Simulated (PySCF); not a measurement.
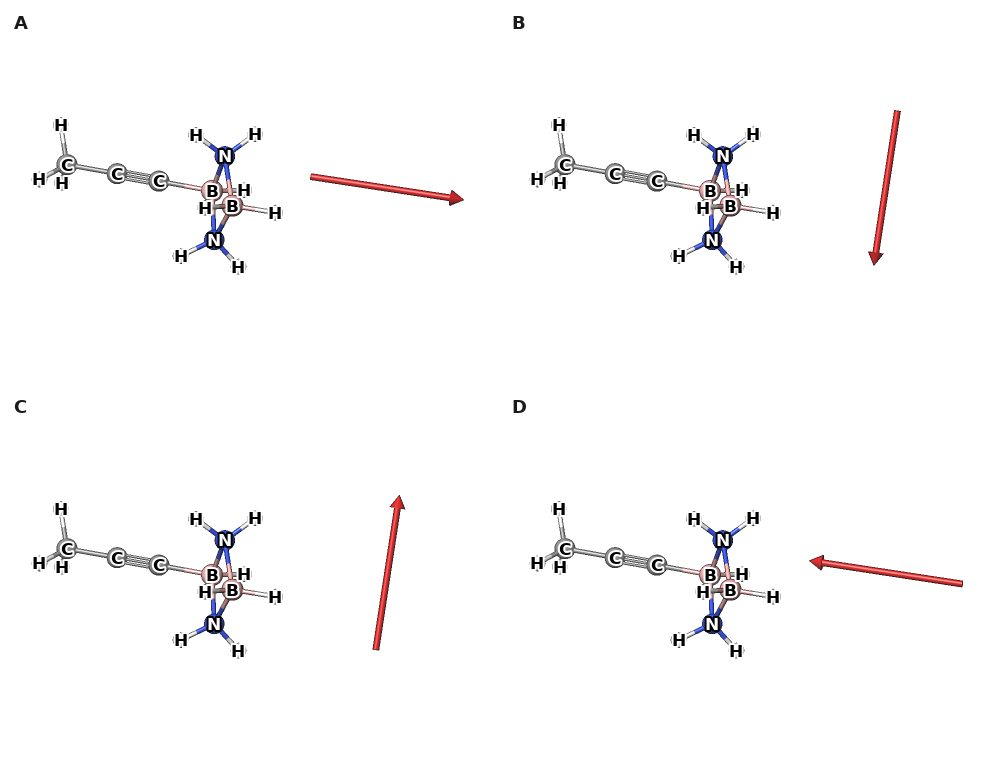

The same molecule four times, each with an arrow. The computed structure is the end point of a GFN2-xTB optimisation. No frequency run is at hand to confirm it as a minimum. Method: PBE0/pcSseg-1, gas phase (PySCF 2.14.0).

Which arrow points along the dipole moment, from the negative to the positive end?

D. The dipole moment is 0.94 D.

The geometry is semi-empirical. Around B such bond lengths and angles can be off by a tenth of an ångström or more and by several degrees, and values that hang on the shape move with them.

Run time: the PBE0/pcSseg-1 NMR shielding run behind this (17 atoms in its input) needed 20 s of wall time on one thread (processor not recorded).
